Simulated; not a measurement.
This input was run:

```
crystal:
  lattice:
    - [2.51631186, 2.51631186, 0.0]
    - [-2.51631186, 2.51631186, 0.0]
    - [0.0, 0.0, 5.03262372]
  atoms:
    - { symbol: Co, position: [0.0, 0.0, 0.0], spin: 4.0 }
    - { symbol: Co, position: [0.5, 0.5, 0.5], spin: 4.0 }
    - { symbol: P, position: [0.0, 0.0, 0.5] }
    - { symbol: P, position: [0.5, 0.5, 0.0] }
  symmetry: { detect: false, time_reversal: true }
kpoints:
  mp_grid: { grid: [7, 7, 5], shift: [0, 0, 0] }
magnetization:
  spin_polarized: true
scf:
  occupations: { method: fermi_dirac }
  lower_state_search: "off"
  max_iter: 200
hamiltonian:
  pseudopotentials: { kind: paw }
  xc: r2scan
  hubbard:
    projectors: all-electron-ortho-atomic
    sites: [{ species: Co, l: d, u_eff: 3.42 }]
basis:
  ecutwfc: 500
  fft_grid_basis: typed
output:
  forces: true
  stress: true
  eigenvalues: true
  bader: true
  populations: true
  elf: true
  write_potential: true
  volumetric_format: npy
  dos:
    e_range: [-12, 8]
    de: 0.05
    projected: { site_lists: { Co: [Co], P: [P] } }
checkpoint:
  read: saved_state
```

Predict the main features of the density of states.

It is a metal. The density of states at the Fermi level is about 1.2 per eV and cell (mean within 0.25 eV), or 0.31 per atom. By projected weight, the states within 0.3 eV of the Fermi level are P 3p (80 %) and Co 3d (15 %). At the Fermi level spin up gives about 1 and spin down about 0.23 states per eV, a polarisation (up − down)/(up + down) of about 0.6. The two spin channels differ: the cell has a net moment of 4.2 μB, with spin up in the majority.

The structure was built from a prototype or by substitution, so it need not be a known phase.

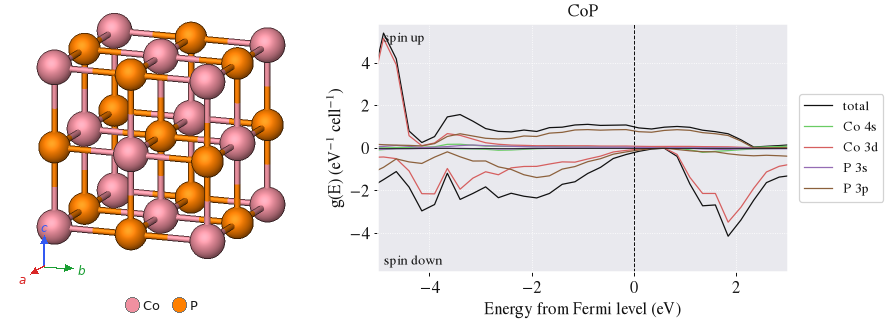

Density of states, beside the structure. Energies are counted from the Fermi level. The partial curves are projected on Löwdin-orthogonalised atomic shells. Spin-down states are drawn negative.

The picture comes from a calculation with the program.

Timing: the run behind this (4 atoms in its input) took 5.4 min of wall time on one thread (processor not recorded). The program was a development build.
